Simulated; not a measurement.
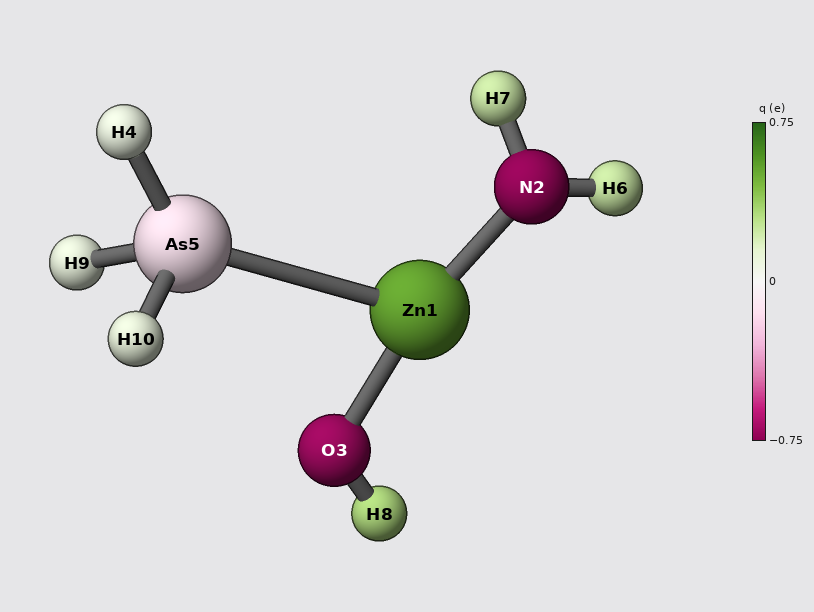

Atoms are coloured by their Mulliken charges. The computed structure is the end point of a PBE0-D4/def2-TZVP optimisation. Method: RKS PBE0-D4/def2-TZVP.

Give the Mulliken charges atom by atom.

```json
{"atom": "Zn1", "value (e)": "0.51"}
{"atom": "N2", "value (e)": "−0.71"}
{"atom": "O3", "value (e)": "−0.69"}
{"atom": "H4", "value (e)": "0.07"}
{"atom": "As5", "value (e)": "−0.12"}
{"atom": "H6", "value (e)": "0.23"}
{"atom": "H7", "value (e)": "0.23"}
{"atom": "H8", "value (e)": "0.31"}
{"atom": "H9", "value (e)": "0.09"}
{"atom": "H10", "value (e)": "0.09"}
```

Mulliken values depend strongly on the basis set and can even reverse the polarity of a bond.

Run time: the PBE0-D4/def2-TZVP run behind this (10 atoms in its input) took 71 s of wall time on 8 threads of Arm Neoverse V2. The host was shared, and the program was a development build.
